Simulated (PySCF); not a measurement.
**Run report: Si₂H₆O₂, geometry relaxation**

The run: geometry relaxation of Si₂H₆O₂. Method and program: PBE0-D3(BJ)/def2-SVPD geometry optimisation, gas phase (PySCF 2.14.0).

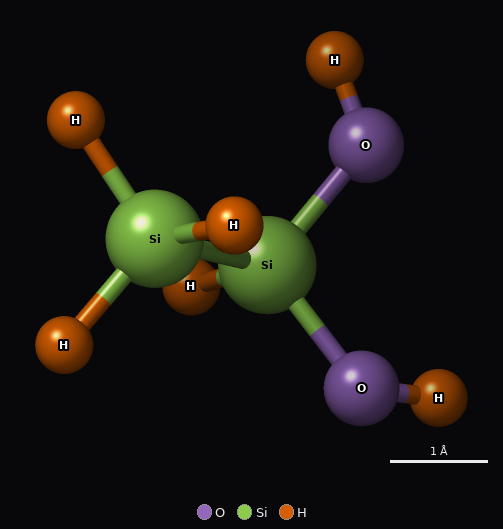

**Figure 1.** The input geometry (ball-and-stick view, seen at a tilt). Bond lengths as drawn: H–O 0.95 Å, H–Si 1.46 to 1.47 Å, O–Si 1.62 to 1.64 Å and Si–Si 2.29 Å.

### The input
```
{"job": {"xc": "PBE0", "basis": "def2-SVPD", "d3": "d3bj", "grid": 2, "kind": "geom"}, "charge": 0, "multiplicity": 1}
O      0.988048     1.497196     0.687163
Si     0.649626     0.245641    -0.318116
O      1.686085    -0.921554     0.124917
Si    -1.443593    -0.637974    -0.016428
H      0.484850     2.303288     0.656903
H      0.994885     0.707708    -1.672966
H      2.568763    -0.696317     0.408593
H     -2.478260     0.385844    -0.244362
H     -1.716599    -1.158647     1.328687
H     -1.733806    -1.725182    -0.954392
```

The first line tells a small driver script what to run in PySCF; the rest is the geometry in Å.

Launched with:
```bash
OMP_NUM_THREADS=1 python <driver script> task.json out
```

### The program's output
```
step   0  E = -732.42960074  max force = 0.025536
step   1  E = -732.43520414  max force = 0.002094
step   2  E = -732.43533710  max force = 0.000623
step   3  E = -732.43539222  max force = 0.000817
step   4  E = -732.43545104  max force = 0.000952
step   5  E = -732.43556274  max force = 0.001643
step   6  E = -732.43565240  max force = 0.001398
step   7  E = -732.43572059  max force = 0.000695
step   8  E = -732.43574861  max force = 0.000524
step   9  E = -732.43576675  max force = 0.000567
step  10  E = -732.43582197  max force = 0.001078
step  11  E = -732.43591081  max force = 0.001852
step  12  E = -732.43595474  max force = 0.002331
step  13  E = -732.43610034  max force = 0.001228
step  14  E = -732.43621173  max force = 0.000520
step  15  E = -732.43623271  max force = 0.001226
step  16  E = -732.43629220  max force = 0.000442
step  17  E = -732.43630391  max force = 0.000379
optimisation converged
```

### Trajectory as extended XYZ (Å, eV, eV/Å), 18 frames, from step=0 to step=17
```
10
Properties=species:S:1:pos:R:3:forces:R:3 step=0 energy=-19930.42460
O     0.9880    1.4972    0.6872    0.2178   0.6544   0.8418
Si    0.6496    0.2456   -0.3181   -0.0862   0.2730  -0.5478
O     1.6861   -0.9215    0.1249    0.6180  -1.3131   0.3577
Si   -1.4436   -0.6380   -0.0164   -0.5685  -0.0346  -0.0452
H     0.4849    2.3033    0.6569   -0.1838   0.3926  -0.0042
H     0.9949    0.7077   -1.6730   -0.1918   0.0764  -0.5794
H     2.5688   -0.6963    0.4086    0.2731   0.0793   0.0347
H    -2.4783    0.3858   -0.2444   -0.2600   0.4349  -0.1462
H    -1.7166   -1.1586    1.3287    0.1768  -0.1359   0.5340
H    -1.7338   -1.7252   -0.9544    0.0046  -0.4270  -0.4455
10
Properties=species:S:1:pos:R:3:forces:R:3 step=1 energy=-19930.57708
O     0.9632    1.4730    0.7788    0.0034  -0.0947  -0.0071
Si    0.6591    0.1892   -0.2627   -0.0434   0.1077  -0.0370
O     1.7098   -1.0260    0.1810   -0.0373   0.0441   0.0159
Si   -1.5118   -0.6660   -0.0293    0.0273  -0.0303   0.0330
H     0.4719    2.2917    0.6868    0.0059  -0.0148  -0.0477
H     0.9081    0.6409   -1.6719    0.0642   0.0081   0.0428
H     2.6134   -0.7817    0.3976    0.0013  -0.0002  -0.0318
H    -2.5129    0.4174   -0.2953    0.0375  -0.0106   0.0242
H    -1.6880   -1.1703    1.3661   -0.0640  -0.0117  -0.0238
H    -1.7549   -1.7703   -1.0082    0.0052   0.0024   0.0314
10
Properties=species:S:1:pos:R:3:forces:R:3 step=2 energy=-19930.58069
O     0.9640    1.4708    0.7804   -0.0150  -0.0278   0.0305
Si    0.6567    0.1927   -0.2627   -0.0132   0.0302  -0.0297
O     1.7058   -1.0224    0.1804   -0.0103  -0.0094   0.0320
Si   -1.5123   -0.6697   -0.0250    0.0281  -0.0174   0.0169
H     0.4793    2.2918    0.6765    0.0074   0.0133  -0.0301
H     0.9243    0.6476   -1.6659    0.0139   0.0123   0.0079
H     2.6114   -0.7787    0.3885    0.0061  -0.0029  -0.0301
H    -2.5072    0.4165   -0.2908    0.0020   0.0119   0.0059
H    -1.7091   -1.1783    1.3655   -0.0220  -0.0031  -0.0093
H    -1.7550   -1.7723   -1.0039    0.0030  -0.0072   0.0060
10
Properties=species:S:1:pos:R:3:forces:R:3 step=3 energy=-19930.58219
O     0.9607    1.4712    0.7854   -0.0300   0.0088   0.0420
Si    0.6552    0.1951   -0.2593    0.0105  -0.0157  -0.0173
O     1.7010   -1.0228    0.1836   -0.0028  -0.0146   0.0367
Si   -1.5118   -0.6723   -0.0219    0.0057  -0.0010  -0.0046
H     0.4869    2.2965    0.6646    0.0177   0.0133  -0.0182
H     0.9346    0.6540   -1.6584   -0.0128   0.0105  -0.0055
H     2.6113   -0.7831    0.3750    0.0107  -0.0063  -0.0281
H    -2.5024    0.4178   -0.2890   -0.0056   0.0056  -0.0039
H    -1.7257   -1.1839    1.3644    0.0060   0.0021   0.0032
H    -1.7517   -1.7746   -1.0015    0.0005  -0.0027  -0.0045
10
Properties=species:S:1:pos:R:3:forces:R:3 step=4 energy=-19930.58379
O     0.9532    1.4728    0.7957   -0.0397   0.0236   0.0401
Si    0.6533    0.1975   -0.2511    0.0321  -0.0490   0.0014
O     1.6940   -1.0250    0.1924    0.0009  -0.0012   0.0341
Si   -1.5119   -0.6744   -0.0197   -0.0166   0.0111  -0.0191
H     0.5010    2.3061    0.6478    0.0260   0.0117  -0.0078
H     0.9431    0.6616   -1.6463   -0.0277   0.0078  -0.0131
H     2.6126   -0.7941    0.3526    0.0094  -0.0101  -0.0249
H    -2.4985    0.4187   -0.2905   -0.0097  -0.0026  -0.0115
H    -1.7428   -1.1885    1.3626    0.0271   0.0060   0.0123
H    -1.7461   -1.7768   -1.0006   -0.0017   0.0028  -0.0114
10
Properties=species:S:1:pos:R:3:forces:R:3 step=5 energy=-19930.58683
O     0.9323    1.4779    0.8232   -0.0515   0.0336   0.0198
Si    0.6481    0.2026   -0.2285    0.0586  -0.0845   0.0376
O     1.6778   -1.0293    0.2183    0.0092   0.0224   0.0113
Si   -1.5140   -0.6777   -0.0177   -0.0487   0.0287  -0.0332
H     0.5452    2.3304    0.6107    0.0359   0.0064   0.0107
H     0.9564    0.6776   -1.6162   -0.0384   0.0010  -0.0196
H     2.6134   -0.8257    0.2965    0.0012  -0.0129  -0.0110
H    -2.4952    0.4177   -0.3005   -0.0136  -0.0156  -0.0201
H    -1.7736   -1.1945    1.3581    0.0510   0.0102   0.0229
H    -1.7324   -1.7811   -1.0012   -0.0037   0.0107  -0.0184
10
Properties=species:S:1:pos:R:3:forces:R:3 step=6 energy=-19930.58927
O     0.9094    1.4834    0.8501   -0.0508   0.0267  -0.0056
Si    0.6427    0.2068   -0.2057    0.0550  -0.0719   0.0522
O     1.6639   -1.0316    0.2444    0.0133   0.0238  -0.0193
Si   -1.5182   -0.6784   -0.0194   -0.0532   0.0337  -0.0270
H     0.5987    2.3518    0.5829    0.0350  -0.0003   0.0201
H     0.9633    0.6906   -1.5881   -0.0293  -0.0053  -0.0156
H     2.6090   -0.8593    0.2448   -0.0039  -0.0073   0.0082
H    -2.4996    0.4132   -0.3160   -0.0110  -0.0197  -0.0179
H    -1.7914   -1.1944    1.3541    0.0477   0.0092   0.0208
H    -1.7196   -1.7840   -1.0042   -0.0028   0.0112  -0.0159
10
Properties=species:S:1:pos:R:3:forces:R:3 step=7 energy=-19930.59113
O     0.8928    1.4851    0.8677   -0.0357  -0.0007  -0.0140
Si    0.6390    0.2077   -0.1914    0.0294  -0.0210   0.0315
O     1.6567   -1.0332    0.2590    0.0033   0.0099  -0.0321
Si   -1.5237   -0.6758   -0.0244   -0.0262   0.0181  -0.0054
H     0.6410    2.3637    0.5733    0.0254  -0.0014   0.0114
H     0.9632    0.6959   -1.5719   -0.0094  -0.0046  -0.0054
H     2.6042   -0.8806    0.2184   -0.0027   0.0022   0.0187
H    -2.5106    0.4075   -0.3307   -0.0027  -0.0113  -0.0069
H    -1.7908   -1.1888    1.3520    0.0201   0.0039   0.0075
H    -1.7137   -1.7836   -1.0092   -0.0014   0.0050  -0.0053
10
Properties=species:S:1:pos:R:3:forces:R:3 step=8 energy=-19930.59189
O     0.8868    1.4816    0.8740   -0.0219  -0.0151  -0.0042
Si    0.6373    0.2063   -0.1887    0.0071   0.0150   0.0025
O     1.6543   -1.0353    0.2596   -0.0048  -0.0064  -0.0270
Si   -1.5280   -0.6726   -0.0288    0.0030  -0.0019   0.0082
H     0.6622    2.3659    0.5760    0.0175   0.0014  -0.0021
H     0.9616    0.6967   -1.5688    0.0021   0.0008   0.0024
H     2.6020   -0.8850    0.2191   -0.0010   0.0067   0.0181
H    -2.5196    0.4052   -0.3370    0.0024   0.0003   0.0016
H    -1.7830   -1.1838    1.3509   -0.0034  -0.0001  -0.0024
H    -1.7156   -1.7811   -1.0134   -0.0011  -0.0007   0.0028
10
Properties=species:S:1:pos:R:3:forces:R:3 step=9 energy=-19930.59238
O     0.8818    1.4773    0.8798   -0.0149  -0.0133   0.0054
Si    0.6352    0.2061   -0.1880   -0.0071   0.0291  -0.0129
O     1.6497   -1.0381    0.2577   -0.0036  -0.0202  -0.0240
Si   -1.5313   -0.6705   -0.0324    0.0173  -0.0108   0.0123
H     0.6858    2.3668    0.5778    0.0136   0.0016  -0.0096
H     0.9625    0.7007   -1.5661    0.0053   0.0038   0.0064
H     2.5977   -0.8885    0.2228    0.0008   0.0080   0.0175
H    -2.5252    0.4047   -0.3407    0.0032   0.0068   0.0052
H    -1.7798   -1.1813    1.3487   -0.0141  -0.0017  -0.0062
H    -1.7184   -1.7792   -1.0169   -0.0006  -0.0034   0.0061
10
Properties=species:S:1:pos:R:3:forces:R:3 step=10 energy=-19930.59389
O     0.8626    1.4630    0.8999   -0.0072   0.0019   0.0338
Si    0.6271    0.2069   -0.1866   -0.0348   0.0523  -0.0414
O     1.6302   -1.0494    0.2487    0.0074  -0.0554  -0.0218
Si   -1.5425   -0.6638   -0.0448    0.0426  -0.0248   0.0184
H     0.7801    2.3651    0.5849    0.0073   0.0020  -0.0278
H     0.9683    0.7208   -1.5544    0.0089   0.0081   0.0132
H     2.5791   -0.9030    0.2369    0.0036   0.0092   0.0155
H    -2.5409    0.4059   -0.3528    0.0045   0.0195   0.0117
H    -1.7775   -1.1739    1.3392   -0.0349  -0.0047  -0.0128
H    -1.7283   -1.7737   -1.0282    0.0026  -0.0081   0.0113
10
Properties=species:S:1:pos:R:3:forces:R:3 step=11 energy=-19930.59630
O     0.8199    1.4462    0.9303   -0.0282   0.0229   0.0660
Si    0.6101    0.2126   -0.1849   -0.0497   0.0757  -0.0565
O     1.5903   -1.0681    0.2320    0.0364  -0.0952  -0.0312
Si   -1.5628   -0.6501   -0.0679    0.0560  -0.0259   0.0290
H     0.9743    2.3383    0.6156    0.0103   0.0052  -0.0470
H     0.9816    0.7607   -1.5313    0.0118  -0.0003   0.0169
H     2.5406   -0.9330    0.2565    0.0039   0.0058   0.0109
H    -2.5653    0.4121   -0.3829    0.0032   0.0306   0.0161
H    -1.7879   -1.1542    1.3202   -0.0550  -0.0082  -0.0182
H    -1.7428   -1.7665   -1.0446    0.0112  -0.0105   0.0139
10
Properties=species:S:1:pos:R:3:forces:R:3 step=12 energy=-19930.59750
O     0.7285    1.4534    0.9412   -0.1060  -0.0124   0.0978
Si    0.5809    0.2333   -0.1962   -0.0516   0.1199  -0.0585
O     1.5126   -1.0923    0.2024    0.1131  -0.0942  -0.0259
Si   -1.5995   -0.6058   -0.1141    0.0339   0.0063   0.0539
H     1.3430    2.1712    0.7840    0.0351   0.0396  -0.0519
H     1.0197    0.8157   -1.5065    0.0229  -0.0636  -0.0005
H     2.4649   -0.9934    0.2703    0.0024  -0.0160  -0.0143
H    -2.6010    0.4391   -0.4776   -0.0078   0.0375   0.0166
H    -1.8303   -1.0643    1.2892   -0.0726  -0.0115  -0.0246
H    -1.7606   -1.7590   -1.0498    0.0307  -0.0056   0.0074
10
Properties=species:S:1:pos:R:3:forces:R:3 step=13 energy=-19930.60146
O     0.7639    1.4465    0.9486   -0.0470   0.0324   0.0489
Si    0.5938    0.2222   -0.1831   -0.0244   0.0378  -0.0210
O     1.5531   -1.0849    0.2126    0.0447  -0.0631  -0.0254
Si   -1.5831   -0.6288   -0.0877    0.0277  -0.0017   0.0286
H     1.1807    2.2680    0.6831    0.0153  -0.0026  -0.0318
H     1.0027    0.7906   -1.5088    0.0059  -0.0098   0.0039
H     2.5052   -0.9693    0.2535    0.0001  -0.0008  -0.0020
H    -2.5799    0.4308   -0.4277    0.0051   0.0207   0.0081
H    -1.8310   -1.1173    1.3019   -0.0399  -0.0061  -0.0133
H    -1.7473   -1.7599   -1.0496    0.0124  -0.0067   0.0039
10
Properties=species:S:1:pos:R:3:forces:R:3 step=14 energy=-19930.60449
O     0.7356    1.4567    0.9524   -0.0259   0.0237   0.0146
Si    0.5891    0.2258   -0.1762   -0.0072  -0.0036   0.0036
O     1.5454   -1.0886    0.2128    0.0268  -0.0198  -0.0124
Si   -1.5898   -0.6186   -0.0902    0.0064   0.0084   0.0176
H     1.2494    2.2319    0.7172    0.0075  -0.0065  -0.0074
H     1.0134    0.7905   -1.4980   -0.0003  -0.0069  -0.0025
H     2.5000   -0.9877    0.2243   -0.0013  -0.0001  -0.0058
H    -2.5773    0.4429   -0.4523    0.0063   0.0094   0.0005
H    -1.8677   -1.0968    1.2971   -0.0178  -0.0027  -0.0060
H    -1.7400   -1.7582   -1.0441    0.0056  -0.0020  -0.0022
10
Properties=species:S:1:pos:R:3:forces:R:3 step=15 energy=-19930.60506
O     0.6739    1.4891    0.9416    0.0486  -0.0630  -0.0073
Si    0.5811    0.2335   -0.1663   -0.0108  -0.0327  -0.0034
O     1.5286   -1.0925    0.2226    0.0067   0.0611   0.0393
Si   -1.6050   -0.5873   -0.0997   -0.0281   0.0184  -0.0098
H     1.3939    2.1162    0.8427   -0.0195   0.0288   0.0229
H     1.0411    0.7786   -1.4838   -0.0034  -0.0211  -0.0140
H     2.4834   -1.0333    0.1471   -0.0018   0.0041  -0.0167
H    -2.5673    0.4734   -0.5259   -0.0006  -0.0055  -0.0072
H    -1.9445   -1.0241    1.2871    0.0149   0.0032   0.0056
H    -1.7272   -1.7556   -1.0225   -0.0061   0.0067  -0.0094
10
Properties=species:S:1:pos:R:3:forces:R:3 step=16 energy=-19930.60668
O     0.7000    1.4736    0.9526    0.0061  -0.0103  -0.0227
Si    0.5850    0.2264   -0.1627    0.0054  -0.0166   0.0173
O     1.5448   -1.0882    0.2270    0.0060   0.0154   0.0043
Si   -1.5981   -0.6047   -0.0907   -0.0130   0.0114   0.0002
H     1.3204    2.1827    0.7696   -0.0060   0.0006   0.0171
H     1.0249    0.7767   -1.4854   -0.0042  -0.0066  -0.0048
H     2.4993   -1.0100    0.1635   -0.0015   0.0020  -0.0051
H    -2.5657    0.4616   -0.4910    0.0029  -0.0018  -0.0048
H    -1.9221   -1.0633    1.2927    0.0066   0.0007   0.0020
H    -1.7306   -1.7567   -1.0328   -0.0023   0.0050  -0.0034
10
Properties=species:S:1:pos:R:3:forces:R:3 step=17 energy=-19930.60700
O     0.6938    1.4744    0.9516    0.0062  -0.0138  -0.0195
Si    0.5847    0.2250   -0.1616    0.0041  -0.0087   0.0124
O     1.5456   -1.0882    0.2300    0.0054   0.0138   0.0066
Si   -1.6002   -0.6007   -0.0922   -0.0102   0.0097  -0.0002
H     1.3329    2.1708    0.7852   -0.0059   0.0020   0.0146
H     1.0271    0.7720   -1.4849   -0.0025  -0.0065  -0.0042
H     2.4994   -1.0130    0.1540   -0.0018   0.0009  -0.0052
H    -2.5634    0.4668   -0.4997    0.0021  -0.0014  -0.0031
H    -1.9295   -1.0541    1.2917    0.0054   0.0006   0.0016
H    -1.7324   -1.7551   -1.0313   -0.0028   0.0035  -0.0031
```

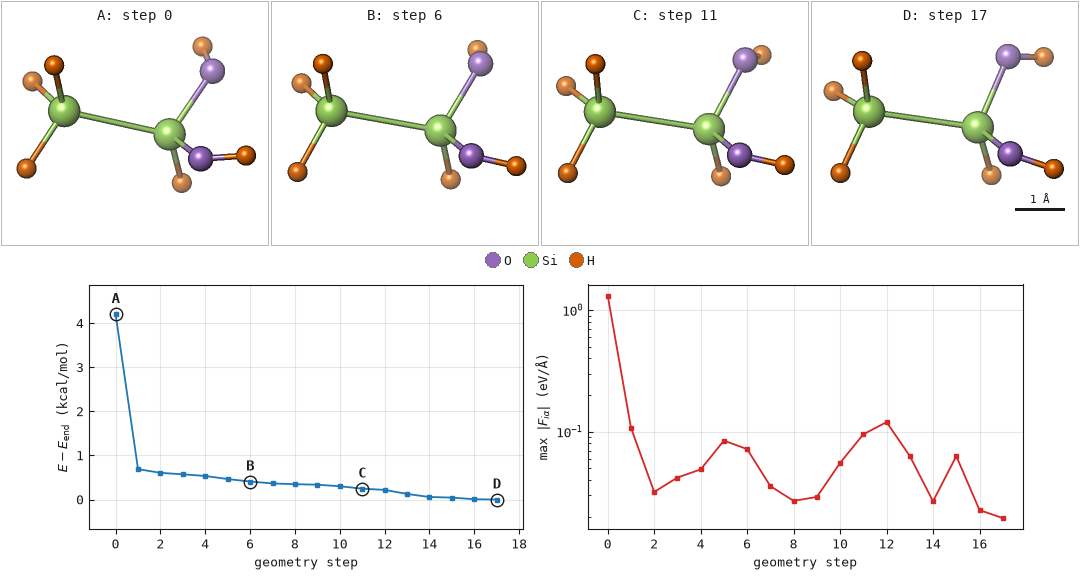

**Figure 2.** Frames of the relaxation (ball-and-stick view, seen at a tilt) above the curves, on which the letters mark them (steps are counted from 0).

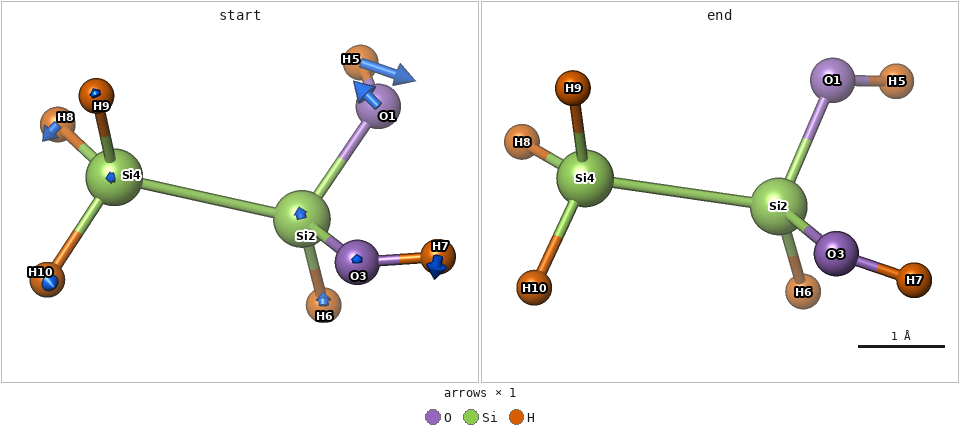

**Figure 3.** Before (left) and after (right) the relaxation, at one scale (ball-and-stick view, seen at a tilt). The blue arrows give the displacements, at true length. After 17 geometry steps the energy has fallen by 4.21 kcal/mol. The largest force component goes from 1.3 to 0.019 eV/Å. H5 moves most after the best rigid fit: 0.69 Å. Largest moves by element: H 0.69 Å, O 0.43 Å, Si 0.15 Å. Among the contacts that change: Si2–O3 1.623 → 1.674 Å, Si2–Si4 2.292 → 2.337 Å, O1–Si2 1.641 → 1.677 Å, Si4–H10 1.465 → 1.494 Å. Among the angles that change: O1–Si2–O3 104.5° → 113.1°, O1–Si2–Si4 113.7° → 107.7°, Si2–Si4–H9 115.3° → 109.9°. (Atoms are counted from 1 in the order of the input.)

### Summary

- outcome: converged
- total energy: −732.436304 hartree
- dipole moment: 2.41 D
- point group: C1
- hardware: 1 CPU thread, shared host
- wall time: 3.7 min
- peak memory: 0.61 GiB

Hardware used: one thread of Intel Xeon Platinum 8259CL. The machine was shared with other jobs.
